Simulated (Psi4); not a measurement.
## Run report: AlNH$_{3}$, single-point calculation (part 1 of 2)

- system: AlNH$_{3}$, multiplicity 2
- method: CCSD(T)/aug-cc-pVDZ, UHF, DKH3 (Psi4 1.11)

The geometry comes from this level: PBE0-D4/def2-TZVP.

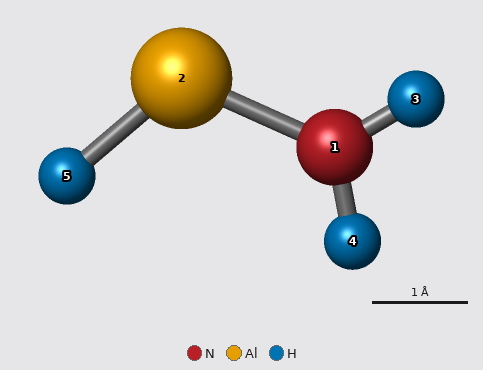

*The structure (ball-and-stick view, seen on its broad side; atoms are numbered from 1 in the order of the input). Sticks mark near contacts.*

Bond lengths as drawn: Al–H 1.60 Å, Al–N 1.77 Å and H–N 1.01 Å.

**Input (calc.in)**
```
memory 1.6 GB

molecule {
  0 2
  N
  Al 1 1.773603
  H 1 1.007096 2 125.43784
  H 1 1.009128 3 110.22097 2 179.98203
  H 2 1.604074 1 115.74195 3 179.98059
}

set {
  basis aug-cc-pVDZ
  reference uhf
  scf_type pk
  freeze_core true
  diis false
  maxiter 80
  relativistic dkh
  dkh_order 3
}

energy('ccsd(t)')
```

Run on 1 thread of Intel Xeon (Sapphire Rapids), 16 GiB of memory available, shared host.

Run as:
```bash
psi4 -n 1 calc.in calc.out
```

**Output**
```
Psi4 1.11 release

Relativistic analytic gradients are not implemented yet, re-routing to finite differences.

   => Loading Basis Set <=

    Name: AUG-CC-PVDZ
    Role: ORBITAL
    Keyword: BASIS

         ---------------------------------------------------------
                                   SCF
                              UHF Reference
                        1 Threads,   1525 MiB Core
         ---------------------------------------------------------

  ==> Geometry <==

    Molecular point group: c1
    Full point group: C1

    Geometry (in Angstrom), charge = 0, multiplicity = 2:

       Center              X                  Y                   Z               Mass
    ------------   -----------------  -----------------  -----------------  -----------------
         N            0.000018010940     0.033380080338    -1.117565566864    14.003074004430
         AL           0.000018010940     0.033380080338     0.656037433136    26.981538530000
         H            0.000018010940     0.853906552979    -1.701499348136     1.007825032230
         H           -0.000278980702    -0.799849779563    -1.686834600581     1.007825032230
         H           -0.000471470280    -1.411504361310     1.352716777001     1.007825032230

  Running in c1 symmetry.

  Rotational constants: A =      5.08033  B =      0.45751  C =      0.41972 [cm^-1]
  Rotational constants: A = 152304.45200  B =  13715.89221  C =  12582.74377 [MHz]
  Nuclear repulsion =   46.235090027975126

  Charge       = 0
  Multiplicity = 2
  Electrons    = 23
  Nalpha       = 12
  Nbeta        = 11

  ==> Algorithm <==

  SCF Algorithm Type is PK.
  DIIS disabled.
  MOM disabled.
  Fractional occupation disabled.
  Guess Type is SAD.
  Energy threshold   = 1.00e-08
  Density threshold  = 1.00e-08
  Integral threshold = 1.00e-12

  ==> Primary Basis <==

  Basis Set: AUG-CC-PVDZ
    Blend: AUG-CC-PVDZ
    Number of shells: 35
    Number of basis functions: 77
    Number of Cartesian functions: 81
    Spherical Harmonics?: true
    Max angular momentum: 2

   => Loading Basis Set <=

    Name: (AUG-CC-PVDZ AUX)
    Role: DECON
    Keyword: BASIS_RELATIVISTIC

  ==> Integral Setup <==

  Using in-core PK algorithm.
   Calculation information:
      Number of atoms:                   5
      Number of AO shells:              35
      Number of primitives:             99
      Number of atomic orbitals:        81
      Number of basis functions:        77

      Integral cutoff                 1.00e-12
      Number of threads:                 1

  Performing in-core PK
  Using 9021012 doubles for integral storage.
  We computed 198756 shell quartets total.
  Whereas there are 198765 unique shell quartets.

  ==> DiskJK: Disk-Based J/K Matrices <==

    J tasked:                  Yes
    K tasked:                  Yes
    wK tasked:                  No
    Memory [MiB]:             1144
    Schwarz Cutoff:          1E-12

    Computing 3-order Douglas-Kroll-Hess integrals.
    Adding Douglas-Kroll-Hess corrections to the potential integrals.
  Minimum eigenvalue in the overlap matrix is 4.5606120914E-04.
  Reciprocal condition number of the overlap matrix is 5.8856309547E-05.
    Using symmetric orthogonalization.

  ==> Pre-Iterations <==

  SCF Guess: Superposition of Atomic Densities via on-the-fly atomic UHF (no occupation information).

   -------------------------
    Irrep   Nso     Nmo
   -------------------------
     A         77      77
   -------------------------
    Total      77      77
   -------------------------

  ==> Iterations <==

                        Total Energy        Delta E     RMS |[F,P]|

   @UHF iter SAD:  -297.67947761603244   -2.97679e+02   0.00000e+00
   @UHF iter   1:  -298.38187497939060   -7.02397e-01   7.09527e-03 ADIIS
   @UHF iter   2:  -298.46951387603002   -8.76389e-02   4.63625e-03 ADIIS
   @UHF iter   3:  -298.51823838245247   -4.87245e-02   1.99041e-03 ADIIS
   @UHF iter   4:  -298.52437618558685   -6.13780e-03   1.29507e-03 ADIIS
   @UHF iter   5:  -298.52828147740831   -3.90529e-03   4.23758e-04 ADIIS
   @UHF iter   6:  -298.52857272168194   -2.91244e-04   2.76056e-04 ADIIS
   @UHF iter   7:  -298.52876209156068   -1.89370e-04   5.14952e-05
   @UHF iter   8:  -298.52877034813247   -8.25657e-06   3.26565e-05
   @UHF iter   9:  -298.52877305074315   -2.70261e-06   2.10495e-05
   @UHF iter  10:  -298.52877404454426   -9.93801e-07   1.37548e-05
   @UHF iter  11:  -298.52877443962933   -3.95085e-07   8.97176e-06
   @UHF iter  12:  -298.52877460517840   -1.65549e-07   5.91084e-06
   @UHF iter  13:  -298.52877467720475   -7.20264e-08   3.88169e-06
   @UHF iter  14:  -298.52877470951432   -3.23096e-08   2.56741e-06
   @UHF iter  15:  -298.52877472441764   -1.49033e-08   1.70005e-06
   @UHF iter  16:  -298.52877473148419   -7.06655e-09   1.13001e-06
   @UHF iter  17:  -298.52877473493061   -3.44642e-09   7.57399e-07
   @UHF iter  18:  -298.52877473665933   -1.72872e-09   5.07880e-07
   @UHF iter  19:  -298.52877473755080   -8.91475e-10   3.46523e-07
   @UHF iter  20:  -298.52877473802323   -4.72426e-10   2.35833e-07
   @UHF iter  21:  -298.52877473827920   -2.55966e-10   1.64812e-07
   @UHF iter  22:  -298.52877473842085   -1.41654e-10   1.14598e-07
   @UHF iter  23:  -298.52877473850066   -7.98082e-11   8.23539e-08
   @UHF iter  24:  -298.52877473854630   -4.56453e-11   5.87479e-08
   @UHF iter  25:  -298.52877473857257   -2.62617e-11   4.33676e-08
   @UHF iter  26:  -298.52877473858803   -1.54614e-11   3.17156e-08
   @UHF iter  27:  -298.52877473859712   -9.09495e-12   2.39127e-08
   @UHF iter  28:  -298.52877473860235   -5.22959e-12   1.78429e-08
   @UHF iter  29:  -298.52877473860588   -3.52429e-12   1.36419e-08
   @UHF iter  30:  -298.52877473860752   -1.64846e-12   1.03244e-08
   @UHF iter  31:  -298.52877473860843   -9.09495e-13   7.95705e-09
  Energy and wave function converged.

  ==> Post-Iterations <==

   @Spin Contamination Metric:   5.081460206E-03
   @S^2 Expected:                7.500000000E-01
   @S^2 Observed:                7.550814602E-01
   @S   Expected:                5.000000000E-01
   @S   Observed:                5.000000000E-01

    Orbital Energies [Eh]
    ---------------------

    Alpha Occupied:

       1A    -58.617482     2A    -15.547022     3A     -4.916806
       4A     -3.215998     5A     -3.212446     6A     -3.210546
       7A     -1.111922     8A     -0.641147     9A     -0.603088
      10A     -0.474692    11A     -0.397127    12A     -0.299952

    Alpha Virtual:

      13A      0.026605    14A      0.031014    15A      0.034987
      16A      0.045344    17A      0.074048    18A      0.078288
      19A      0.078586    20A      0.111734    21A      0.122227
      22A      0.148908    23A      0.149923    24A      0.186281
      25A      0.190289    26A      0.208704    27A      0.210825
      28A      0.225427    29A      0.228975    30A      0.267373
      31A      0.292219    32A      0.350845    33A      0.358631
      34A      0.382914    35A      0.390007    36A      0.404895
      37A      0.415129    38A      0.444156    39A      0.471651
      40A      0.505731    41A      0.515077    42A      0.538057
      43A      0.551814    44A      0.572928    45A      0.594871
      46A      0.620808    47A      0.637781    48A      0.656698
      49A      0.682200    50A      0.776414    51A      0.848004
      52A      0.890694    53A      0.909676    54A      0.913292
      55A      0.976079    56A      1.072176    57A      1.159065
      58A      1.297059    59A      1.346552    60A      1.430295
      61A      1.905791    62A      1.926255    63A      1.956890
      64A      2.033228    65A      2.051435    66A      2.113877
      67A      2.137527    68A      2.248842    69A      2.267213
      70A      2.434545    71A      2.463378    72A      2.556979
      73A      2.695106    74A      2.787884    75A      2.844272
      76A      3.304802    77A      3.537327

    Beta Occupied:

       1A    -58.613253     2A    -15.546052     3A     -4.908811
       4A     -3.209117     5A     -3.208116     6A     -3.202173
       7A     -1.109345     8A     -0.638180     9A     -0.582748
      10A     -0.441112    11A     -0.400543

    Beta Virtual:

      12A      0.021816    13A      0.032614    14A      0.032724
      15A      0.036976    16A      0.065997    17A      0.074836
      18A      0.087438    19A      0.103020    20A      0.122257
      21A      0.141522    22A      0.161127    23A      0.161394
      24A      0.186407    25A      0.202327    26A      0.210040
      27A      0.214794    28A      0.229821    29A      0.232406
      30A      0.285311    31A      0.301742    32A      0.357013
      33A      0.374918    34A      0.386380    35A      0.405250
      36A      0.409148    37A      0.444374    38A      0.470436
      39A      0.485357    40A      0.513267    41A      0.533370
      42A      0.545699    43A      0.569311    44A      0.587151
      45A      0.607506    46A      0.627616    47A      0.645489
      48A      0.669032    49A      0.690467    50A      0.785439
      51A      0.857608    52A      0.902291    53A      0.912686
      54A      0.919730    55A      0.980345    56A      1.076562
      57A      1.177785    58A      1.302841    59A      1.345693
      60A      1.434340    61A      1.913651    62A      1.936008
      63A      1.963563    64A      2.033773    65A      2.058043
      66A      2.119868    67A      2.145910    68A      2.252349
      69A      2.269886    70A      2.436843    71A      2.464830
      72A      2.557428    73A      2.695904    74A      2.787701
      75A      2.846390    76A      3.305585    77A      3.538810

    Final Occupation by Irrep:
              A
    DOCC [    11 ]
    SOCC [     1 ]
    NA   [    12 ]
    NB   [    11 ]

  @UHF Final Energy:  -298.52877473860843

   => Energetics <=

    Nuclear Repulsion Energy =             46.2350900279751258
    One-Electron Energy =                -505.4200523023140477
    Two-Electron Energy =                 160.6561875357305382
    Total Energy =                       -298.5287747386083765

  UHF NO Occupations:
  HONO-2 :   10  A 1.9994857
  HONO-1 :   11  A 1.9980875
  HONO-0 :   12  A 1.0000000
  LUNO+0 :   13  A 0.0019125
  LUNO+1 :   14  A 0.0005143
  LUNO+2 :   15  A 0.0001011
  LUNO+3 :   16  A 0.0000099

Computation Completed

Properties will be evaluated at   0.000000,   0.000000,   0.000000 [a0]

Properties computed using the SCF density matrix

 Multipole Moments:

 ------------------------------------------------------------------------------------
     Multipole            Electronic (a.u.)      Nuclear  (a.u.)        Total (a.u.)
 ------------------------------------------------------------------------------------

 L = 1.  Multiply by 2.5417464519 to convert [e a0] to [Debye]
 Dipole X            :          0.0006296           -0.0007034           -0.0000738
 Dipole Y            :          1.4789235           -1.3036200            0.1753035
 Dipole Z            :          2.1689568           -2.5135049           -0.3445481
 Magnitude           :                                                    0.3865808

 ------------------------------------------------------------------------------------

	total time  =          2 seconds =       0.03 minutes
   => Loading Basis Set <=

    Name: (AUG-CC-PVDZ AUX)
    Role: DECON
    Keyword: BASIS_RELATIVISTIC

 MINTS: Wrapper to libmints.

   Calculation information:
      Number of threads:                 1
      Number of atoms:                   5
      Number of AO shells:              35
      Number of SO shells:              35
      Number of primitives:             99
      Number of atomic orbitals:        81
      Number of basis functions:        77

      Number of irreps:                  1
      Integral cutoff                 1.00e-12
      Number of functions per irrep: [  77 ]

 OEINTS: Overlap, kinetic, potential, dipole, and quadrupole integrals
         stored in file 35.

      Computing two-electron integrals...done
      Computed 3501417 non-zero two-electron integrals.
        Stored in file 33.

	Wfn Parameters:
	--------------------
	Wavefunction         = CCSD_T
	Number of irreps     = 1
	Number of MOs        = 77
	Number of active MOs = 71
	AO-Basis             = NONE
	Semicanonical        = false
	Reference            = UHF
	Print Level          = 1
```

Run time: the Psi4 run behind this (5 atoms in its input) took 34 s on one thread of Intel Xeon Platinum 8488C (Sapphire Rapids). The machine was shared with other jobs, which can slow a run.
